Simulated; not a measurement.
# States across C₂ alkane, isocyanide ends, between Au electrodes

The density of states of C₂ alkane, isocyanide ends, between Au electrodes, layer by layer along the current (PBE). Dotted lines bound the molecule, the dashed one is the Fermi level; the scale's end colour stands for higher values too. Spin–orbit coupling is left out.

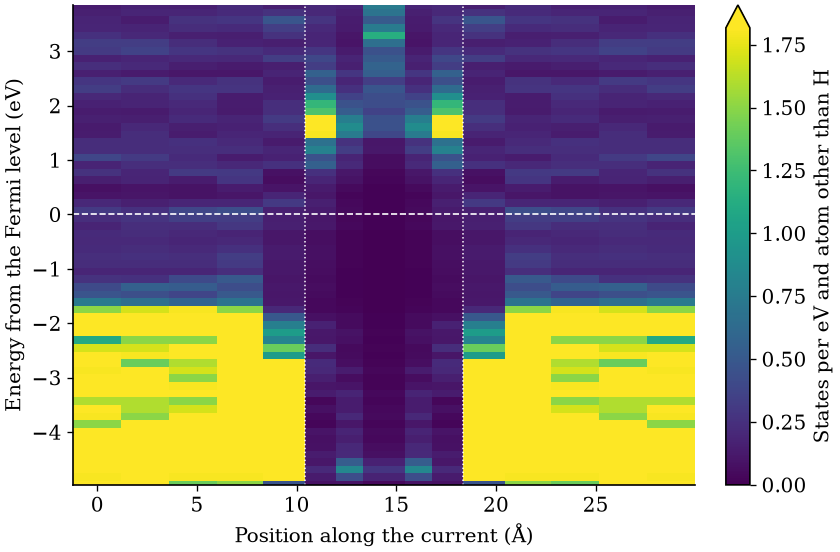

Within 0.15 eV of the Fermi level the electrodes' full layers have 0.26 to 0.37 states per eV and atom. In the molecule's layers it is 0.0098 to 0.12 (C) and about 0.039 (N), counted for each atom other than hydrogen. How many electrons get through, the map alone doesn't tell. Semilocal functionals put a molecule's levels too close to the Fermi level, which as a rule makes such junctions conduct too well.

Values given without a source come from calculations.

The run (SCF, transmission and DOS, PBE, H2Au37C2N, 84 atoms, k-mesh 4×4×1, cutoff 420 eV) took 4 min on 1 × NVIDIA GB200 (shared by up to 2 runs) with 16 threads of Arm Neoverse V2, shared host.
